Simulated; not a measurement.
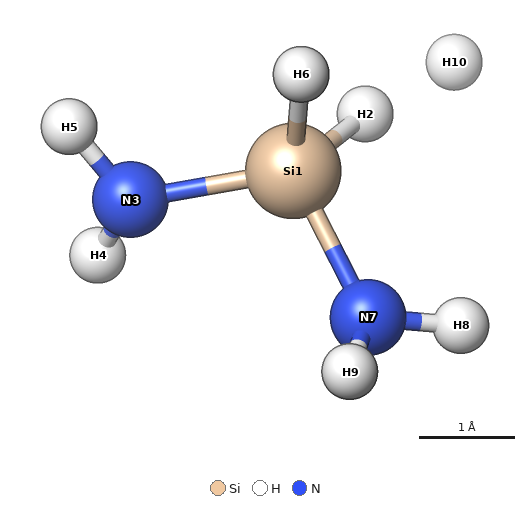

Figure 1. The starting structure (ball-and-stick view, seen at a tilt; atoms are numbered from 1 in the order of the input). Bond lengths as drawn: H–N 1.02 Å, H–Si 1.51 to 1.55 Å and N–Si 1.74 Å.

**Molecular dynamics of SiN₂H₇ (part 1 of 3)**

The run: molecular dynamics of SiN₂H₇, multiplicity 2. Method and program: UKS revPBE/6-31G*.

It belongs to a series of runs on one base structure; here: dynamics from the highest image of the converged band. Figures and captions count atoms from 1; the log counts them from 0 in places.

The input
```yaml
crystal:
  periodic: [false, false, false]
  atoms:
    - { symbol: Si, position_ang: [0.088156, -0.044267, -0.073229] }
    - { symbol: H, position_ang: [0.012535, -0.084109, 1.470322] }
    - { symbol: "N", position_ang: [1.650329, -0.021386, -0.849354] }
    - { symbol: H, position_ang: [2.323018, -0.759659, -0.636418] }
    - { symbol: H, position_ang: [2.121693, 0.876112, -0.969351] }
    - { symbol: H, position_ang: [-0.527907, 1.265573, -0.505597] }
    - { symbol: "N", position_ang: [-0.692545, -1.538816, -0.51526] }
    - { symbol: H, position_ang: [-1.408473, -1.914431, 0.106896] }
    - { symbol: H, position_ang: [-0.923419, -1.722254, -1.492523] }
    - { symbol: H, position_ang: [-0.254086, -0.186261, 3.015716] }
magnetization:
  spin_polarized: true
  initial_magnetization: 1
basis:
  gaussian: { orbitals: "6-31G*" }
hamiltonian:
  xc: revpbe
md:
  timestep: 0.5
  n_steps: 200
  ensemble: nve
  temperature: 100.0
  initial_velocities: maxwell_boltzmann
  seed: 3026
```

Run as:
```bash
dft run input.yaml --threads 1 --pin off --max-ram 2048MiB --backend cpu --events-out ev --progress --plain --runs-dir out
```

The program's output
```
Engine: dft, aarch64-unknown-linux-gnu
Functional definition: revPBE
  parameter kappa = 1.245
  parameter beta = 0.06672455060314922
  exchange = pbe_x(kappa = kappa, mu = beta*pi^2/3)
  correlation = pbe_c(beta = beta)
886 factors; their error is unknown
mean field evaluation 1: about -10954.1632 eV, gradient 5.7e1 eV
mean field evaluation 2: about -10897.2893 eV, gradient 1.1e2 eV
mean field evaluation 4: about -10966.8060 eV, gradient 3.9e0 eV
mean field evaluation 8: about -10966.8419 eV, gradient 1.4e-1 eV
mean field evaluation 16: about -10966.8419 eV, gradient 1.1e-5 eV
mean field -10966.84194591 eV, -403.0240079197 hartree, gradient 1.1e-5 eV, S^2 0.751997; 0 other end points of the search recorded, 0 dependent functions left out
the calculation of the forces begins
reference -10966.84198969 eV, -403.0240095285 hartree; 18, 17 occupied and 45, 46 virtual orbitals, 886 factors
md step     0: t =     0.00 fs  T =   100.0 K  F+E_penalty+E_count = -10966.84194591 eV  E_kin = 0.103408 eV  conserved = -10966.73853791 eV  (29 SCF iters)
these checks for a lower state are left out or cut short: starts, cluster_reference, orbital_swaps, neighbouring_geometries, increment
886 factors; their error is unknown
mean field -10966.84137496 eV, -403.0239869377 hartree, gradient 5.0e-6 eV, S^2 0.751972; 0 other end points of the search recorded, 0 dependent functions left out
the calculation of the forces begins
reference -10966.84141875 eV, -403.0239885468 hartree; 18, 17 occupied and 45, 46 virtual orbitals, 886 factors
md step     1: t =     0.50 fs  T =    99.5 K  F+E_penalty+E_count = -10966.84137496 eV  E_kin = 0.102843 eV  conserved = -10966.73853240 eV  (32 SCF iters)
[... from here on the SCF iterations and repeated set-up lines of each step are left out, up to the last step ...]
md step     2: t =     1.00 fs  T =    97.9 K  F+E_penalty+E_count = -10966.83972715 eV  E_kin = 0.101216 eV  conserved = -10966.73851132 eV  (32 SCF iters)
md step     3: t =     1.50 fs  T =    95.6 K  F+E_penalty+E_count = -10966.83734564 eV  E_kin = 0.098863 eV  conserved = -10966.73848309 eV  (26 SCF iters)
md step     4: t =     2.00 fs  T =    93.1 K  F+E_penalty+E_count = -10966.83468447 eV  E_kin = 0.096226 eV  conserved = -10966.73845807 eV  (26 SCF iters)
md step     5: t =     2.50 fs  T =    90.6 K  F+E_penalty+E_count = -10966.83214553 eV  E_kin = 0.093701 eV  conserved = -10966.73844466 eV  (26 SCF iters)
md step     6: t =     3.00 fs  T =    88.5 K  F+E_penalty+E_count = -10966.82994529 eV  E_kin = 0.091499 eV  conserved = -10966.73844665 eV  (27 SCF iters)
md step     7: t =     3.50 fs  T =    86.6 K  F+E_penalty+E_count = -10966.82805666 eV  E_kin = 0.089595 eV  conserved = -10966.73846148 eV  (27 SCF iters)
md step     8: t =     4.00 fs  T =    84.9 K  F+E_penalty+E_count = -10966.82624638 eV  E_kin = 0.087765 eV  conserved = -10966.73848188 eV  (27 SCF iters)
md step     9: t =     4.50 fs  T =    82.9 K  F+E_penalty+E_count = -10966.82419141 eV  E_kin = 0.085694 eV  conserved = -10966.73849790 eV  (27 SCF iters)
md step    10: t =     5.00 fs  T =    80.4 K  F+E_penalty+E_count = -10966.82163452 eV  E_kin = 0.083133 eV  conserved = -10966.73850112 eV  (27 SCF iters)
md step    11: t =     5.50 fs  T =    77.4 K  F+E_penalty+E_count = -10966.81851751 eV  E_kin = 0.080029 eV  conserved = -10966.73848804 eV  (27 SCF iters)
md step    12: t =     6.00 fs  T =    74.0 K  F+E_penalty+E_count = -10966.81503544 eV  E_kin = 0.076573 eV  conserved = -10966.73846229 eV  (27 SCF iters)
md step    13: t =     6.50 fs  T =    70.7 K  F+E_penalty+E_count = -10966.81158070 eV  E_kin = 0.073147 eV  conserved = -10966.73843356 eV  (27 SCF iters)
md step    14: t =     7.00 fs  T =    67.9 K  F+E_penalty+E_count = -10966.80859300 eV  E_kin = 0.070179 eV  conserved = -10966.73841365 eV  (27 SCF iters)
md step    15: t =     7.50 fs  T =    65.7 K  F+E_penalty+E_count = -10966.80637816 eV  E_kin = 0.067967 eV  conserved = -10966.73841101 eV  (26 SCF iters)
md step    16: t =     8.00 fs  T =    64.4 K  F+E_penalty+E_count = -10966.80497940 eV  E_kin = 0.066553 eV  conserved = -10966.73842627 eV  (27 SCF iters)
md step    17: t =     8.50 fs  T =    63.5 K  F+E_penalty+E_count = -10966.80416535 eV  E_kin = 0.065713 eV  conserved = -10966.73845226 eV  (27 SCF iters)
md step    18: t =     9.00 fs  T =    62.9 K  F+E_penalty+E_count = -10966.80353993 eV  E_kin = 0.065063 eV  conserved = -10966.73847741 eV  (26 SCF iters)
md step    19: t =     9.50 fs  T =    62.1 K  F+E_penalty+E_count = -10966.80272168 eV  E_kin = 0.064231 eV  conserved = -10966.73849094 eV  (25 SCF iters)
md step    20: t =    10.00 fs  T =    60.9 K  F+E_penalty+E_count = -10966.80150946 eV  E_kin = 0.063022 eV  conserved = -10966.73848766 eV  (26 SCF iters)
md step    21: t =    10.50 fs  T =    59.5 K  F+E_penalty+E_count = -10966.79996322 eV  E_kin = 0.061494 eV  conserved = -10966.73846956 eV  (29 SCF iters)
md step    22: t =    11.00 fs  T =    58.0 K  F+E_penalty+E_count = -10966.79837333 eV  E_kin = 0.059929 eV  conserved = -10966.73844442 eV  (26 SCF iters)
md step    23: t =    11.50 fs  T =    56.8 K  F+E_penalty+E_count = -10966.79713962 eV  E_kin = 0.058717 eV  conserved = -10966.73842231 eV  (26 SCF iters)
md step    24: t =    12.00 fs  T =    56.3 K  F+E_penalty+E_count = -10966.79661374 eV  E_kin = 0.058202 eV  conserved = -10966.73841169 eV  (26 SCF iters)
md step    25: t =    12.50 fs  T =    56.6 K  F+E_penalty+E_count = -10966.79696513 eV  E_kin = 0.058548 eV  conserved = -10966.73841664 eV  (26 SCF iters)
md step    26: t =    13.00 fs  T =    57.7 K  F+E_penalty+E_count = -10966.79811719 eV  E_kin = 0.059682 eV  conserved = -10966.73843547 eV  (26 SCF iters)
md step    27: t =    13.50 fs  T =    59.3 K  F+E_penalty+E_count = -10966.79977445 eV  E_kin = 0.061313 eV  conserved = -10966.73846137 eV  (26 SCF iters)
md step    28: t =    14.00 fs  T =    61.0 K  F+E_penalty+E_count = -10966.80153025 eV  E_kin = 0.063046 eV  conserved = -10966.73848474 eV  (26 SCF iters)
md step    29: t =    14.50 fs  T =    62.4 K  F+E_penalty+E_count = -10966.80301708 eV  E_kin = 0.064520 eV  conserved = -10966.73849689 eV  (26 SCF iters)
md step    30: t =    15.00 fs  T =    63.4 K  F+E_penalty+E_count = -10966.80404252 eV  E_kin = 0.065549 eV  conserved = -10966.73849357 eV  (26 SCF iters)
md step    31: t =    15.50 fs  T =    64.0 K  F+E_penalty+E_count = -10966.80465516 eV  E_kin = 0.066178 eV  conserved = -10966.73847714 eV  (26 SCF iters)
md step    32: t =    16.00 fs  T =    64.5 K  F+E_penalty+E_count = -10966.80510709 eV  E_kin = 0.066651 eV  conserved = -10966.73845593 eV  (25 SCF iters)
md step    33: t =    16.50 fs  T =    65.1 K  F+E_penalty+E_count = -10966.80572392 eV  E_kin = 0.067283 eV  conserved = -10966.73844081 eV  (25 SCF iters)
md step    34: t =    17.00 fs  T =    66.0 K  F+E_penalty+E_count = -10966.80673727 eV  E_kin = 0.068297 eV  conserved = -10966.73843991 eV  (25 SCF iters)
md step    35: t =    17.50 fs  T =    67.4 K  F+E_penalty+E_count = -10966.80815958 eV  E_kin = 0.069705 eV  conserved = -10966.73845462 eV  (25 SCF iters)
md step    36: t =    18.00 fs  T =    68.9 K  F+E_penalty+E_count = -10966.80976334 eV  E_kin = 0.071285 eV  conserved = -10966.73847873 eV  (25 SCF iters)
md step    37: t =    18.50 fs  T =    70.3 K  F+E_penalty+E_count = -10966.81117671 eV  E_kin = 0.072675 eV  conserved = -10966.73850141 eV  (24 SCF iters)
md step    38: t =    19.00 fs  T =    71.1 K  F+E_penalty+E_count = -10966.81204921 eV  E_kin = 0.073537 eV  conserved = -10966.73851253 eV  (25 SCF iters)
md step    39: t =    19.50 fs  T =    71.3 K  F+E_penalty+E_count = -10966.81220869 eV  E_kin = 0.073702 eV  conserved = -10966.73850706 eV  (26 SCF iters)
md step    40: t =    20.00 fs  T =    70.8 K  F+E_penalty+E_count = -10966.81174040 eV  E_kin = 0.073253 eV  conserved = -10966.73848696 eV  (26 SCF iters)
md step    41: t =    20.50 fs  T =    70.1 K  F+E_penalty+E_count = -10966.81095862 eV  E_kin = 0.072499 eV  conserved = -10966.73845979 eV  (26 SCF iters)
md step    42: t =    21.00 fs  T =    69.5 K  F+E_penalty+E_count = -10966.81028940 eV  E_kin = 0.071854 eV  conserved = -10966.73843548 eV  (26 SCF iters)
md step    43: t =    21.50 fs  T =    69.3 K  F+E_penalty+E_count = -10966.81011480 eV  E_kin = 0.071692 eV  conserved = -10966.73842260 eV  (25 SCF iters)
md step    44: t =    22.00 fs  T =    69.8 K  F+E_penalty+E_count = -10966.81063780 eV  E_kin = 0.072212 eV  conserved = -10966.73842544 eV  (29 SCF iters)
md step    45: t =    22.50 fs  T =    71.0 K  F+E_penalty+E_count = -10966.81181543 eV  E_kin = 0.073373 eV  conserved = -10966.73844255 eV  (25 SCF iters)
md step    46: t =    23.00 fs  T =    72.4 K  F+E_penalty+E_count = -10966.81338190 eV  E_kin = 0.074915 eV  conserved = -10966.73846713 eV  (25 SCF iters)
md step    47: t =    23.50 fs  T =    73.9 K  F+E_penalty+E_count = -10966.81495462 eV  E_kin = 0.076465 eV  conserved = -10966.73848954 eV  (26 SCF iters)
md step    48: t =    24.00 fs  T =    75.1 K  F+E_penalty+E_count = -10966.81618573 eV  E_kin = 0.077685 eV  conserved = -10966.73850083 eV  (26 SCF iters)
md step    49: t =    24.50 fs  T =    75.8 K  F+E_penalty+E_count = -10966.81690383 eV  E_kin = 0.078408 eV  conserved = -10966.73849594 eV  (26 SCF iters)
md step    50: t =    25.00 fs  T =    76.1 K  F+E_penalty+E_count = -10966.81718966 eV  E_kin = 0.078713 eV  conserved = -10966.73847652 eV  (26 SCF iters)
md step    51: t =    25.50 fs  T =    76.3 K  F+E_penalty+E_count = -10966.81734829 eV  E_kin = 0.078898 eV  conserved = -10966.73845067 eV  (26 SCF iters)
md step    52: t =    26.00 fs  T =    76.7 K  F+E_penalty+E_count = -10966.81778337 eV  E_kin = 0.079354 eV  conserved = -10966.73842947 eV  (25 SCF iters)
md step    53: t =    26.50 fs  T =    77.8 K  F+E_penalty+E_count = -10966.81882573 eV  E_kin = 0.080403 eV  conserved = -10966.73842229 eV  (25 SCF iters)
md step    54: t =    27.00 fs  T =    79.5 K  F+E_penalty+E_count = -10966.82059237 eV  E_kin = 0.082161 eV  conserved = -10966.73843109 eV  (25 SCF iters)
md step    55: t =    27.50 fs  T =    81.7 K  F+E_penalty+E_count = -10966.82294768 eV  E_kin = 0.084496 eV  conserved = -10966.73845139 eV  (26 SCF iters)
md step    56: t =    28.00 fs  T =    84.2 K  F+E_penalty+E_count = -10966.82557743 eV  E_kin = 0.087104 eV  conserved = -10966.73847317 eV  (26 SCF iters)
md step    57: t =    28.50 fs  T =    86.7 K  F+E_penalty+E_count = -10966.82814209 eV  E_kin = 0.089656 eV  conserved = -10966.73848658 eV  (24 SCF iters)
md step    58: t =    29.00 fs  T =    88.9 K  F+E_penalty+E_count = -10966.83043020 eV  E_kin = 0.091944 eV  conserved = -10966.73848626 eV  (25 SCF iters)
md step    59: t =    29.50 fs  T =    90.9 K  F+E_penalty+E_count = -10966.83244324 eV  E_kin = 0.093970 eV  conserved = -10966.73847333 eV  (25 SCF iters)
md step    60: t =    30.00 fs  T =    92.8 K  F+E_penalty+E_count = -10966.83437939 eV  E_kin = 0.095925 eV  conserved = -10966.73845439 eV  (25 SCF iters)
md step    61: t =    30.50 fs  T =    94.9 K  F+E_penalty+E_count = -10966.83653104 eV  E_kin = 0.098092 eV  conserved = -10966.73843864 eV  (25 SCF iters)
md step    62: t =    31.00 fs  T =    97.4 K  F+E_penalty+E_count = -10966.83914310 eV  E_kin = 0.100709 eV  conserved = -10966.73843374 eV  (24 SCF iters)
md step    63: t =    31.50 fs  T =   100.4 K  F+E_penalty+E_count = -10966.84229089 eV  E_kin = 0.103848 eV  conserved = -10966.73844336 eV  (24 SCF iters)
md step    64: t =    32.00 fs  T =   103.8 K  F+E_penalty+E_count = -10966.84582272 eV  E_kin = 0.107357 eV  conserved = -10966.73846562 eV  (25 SCF iters)
md step    65: t =    32.50 fs  T =   107.2 K  F+E_penalty+E_count = -10966.84938934 eV  E_kin = 0.110896 eV  conserved = -10966.73849363 eV  (25 SCF iters)
md step    66: t =    33.00 fs  T =   110.3 K  F+E_penalty+E_count = -10966.85255237 eV  E_kin = 0.114035 eV  conserved = -10966.73851774 eV  (25 SCF iters)
md step    67: t =    33.50 fs  T =   112.6 K  F+E_penalty+E_count = -10966.85493568 eV  E_kin = 0.116407 eV  conserved = -10966.73852897 eV  (25 SCF iters)
md step    68: t =    34.00 fs  T =   114.0 K  F+E_penalty+E_count = -10966.85636509 eV  E_kin = 0.117842 eV  conserved = -10966.73852270 eV  (30 SCF iters)
md step    69: t =    34.50 fs  T =   114.5 K  F+E_penalty+E_count = -10966.85693938 eV  E_kin = 0.118438 eV  conserved = -10966.73850101 eV  (25 SCF iters)
md step    70: t =    35.00 fs  T =   114.6 K  F+E_penalty+E_count = -10966.85699671 eV  E_kin = 0.118524 eV  conserved = -10966.73847240 eV  (25 SCF iters)
md step    71: t =    35.50 fs  T =   114.6 K  F+E_penalty+E_count = -10966.85698160 eV  E_kin = 0.118533 eV  conserved = -10966.73844853 eV  (25 SCF iters)
md step    72: t =    36.00 fs  T =   114.9 K  F+E_penalty+E_count = -10966.85726475 eV  E_kin = 0.118826 eV  conserved = -10966.73843899 eV  (25 SCF iters)
md step    73: t =    36.50 fs  T =   115.6 K  F+E_penalty+E_count = -10966.85799491 eV  E_kin = 0.119548 eV  conserved = -10966.73844685 eV  (25 SCF iters)
md step    74: t =    37.00 fs  T =   116.6 K  F+E_penalty+E_count = -10966.85905162 eV  E_kin = 0.120584 eV  conserved = -10966.73846736 eV  (25 SCF iters)
md step    75: t =    37.50 fs  T =   117.6 K  F+E_penalty+E_count = -10966.86011854 eV  E_kin = 0.121628 eV  conserved = -10966.73849044 eV  (24 SCF iters)
md step    76: t =    38.00 fs  T =   118.3 K  F+E_penalty+E_count = -10966.86083860 eV  E_kin = 0.122333 eV  conserved = -10966.73850567 eV  (24 SCF iters)
md step    77: t =    38.50 fs  T =   118.4 K  F+E_penalty+E_count = -10966.86097537 eV  E_kin = 0.122468 eV  conserved = -10966.73850694 eV  (25 SCF iters)
md step    78: t =    39.00 fs  T =   118.0 K  F+E_penalty+E_count = -10966.86050874 eV  E_kin = 0.122014 eV  conserved = -10966.73849469 eV  (25 SCF iters)
md step    79: t =    39.50 fs  T =   117.2 K  F+E_penalty+E_count = -10966.85963043 eV  E_kin = 0.121156 eV  conserved = -10966.73847479 eV  (25 SCF iters)
md step    80: t =    40.00 fs  T =   116.2 K  F+E_penalty+E_count = -10966.85865198 eV  E_kin = 0.120196 eV  conserved = -10966.73845580 eV  (25 SCF iters)
md step    81: t =    40.50 fs  T =   115.5 K  F+E_penalty+E_count = -10966.85787043 eV  E_kin = 0.119425 eV  conserved = -10966.73844561 eV  (25 SCF iters)
md step    82: t =    41.00 fs  T =   115.1 K  F+E_penalty+E_count = -10966.85744684 eV  E_kin = 0.118999 eV  conserved = -10966.73844802 eV  (25 SCF iters)
md step    83: t =    41.50 fs  T =   115.0 K  F+E_penalty+E_count = -10966.85734481 eV  E_kin = 0.118883 eV  conserved = -10966.73846142 eV  (25 SCF iters)
md step    84: t =    42.00 fs  T =   115.0 K  F+E_penalty+E_count = -10966.85735122 eV  E_kin = 0.118871 eV  conserved = -10966.73848047 eV  (25 SCF iters)
md step    85: t =    42.50 fs  T =   114.8 K  F+E_penalty+E_count = -10966.85716836 eV  E_kin = 0.118672 eV  conserved = -10966.73849627 eV  (25 SCF iters)
md step    86: t =    43.00 fs  T =   114.2 K  F+E_penalty+E_count = -10966.85655003 eV  E_kin = 0.118049 eV  conserved = -10966.73850087 eV  (25 SCF iters)
md step    87: t =    43.50 fs  T =   113.1 K  F+E_penalty+E_count = -10966.85542485 eV  E_kin = 0.116934 eV  conserved = -10966.73849046 eV  (25 SCF iters)
md step    88: t =    44.00 fs  T =   111.7 K  F+E_penalty+E_count = -10966.85395494 eV  E_kin = 0.115488 eV  conserved = -10966.73846736 eV  (25 SCF iters)
md step    89: t =    44.50 fs  T =   110.3 K  F+E_penalty+E_count = -10966.85249739 eV  E_kin = 0.114057 eV  conserved = -10966.73844012 eV  (25 SCF iters)
```

Cost: the revPBE/6-31G* dynamics run behind this (10 atoms in its input) took 9.9 min of wall time on one thread of Arm Neoverse V2, with a peak memory of 0.14 GiB. The host was shared, so the time is rough. The program was a development build.
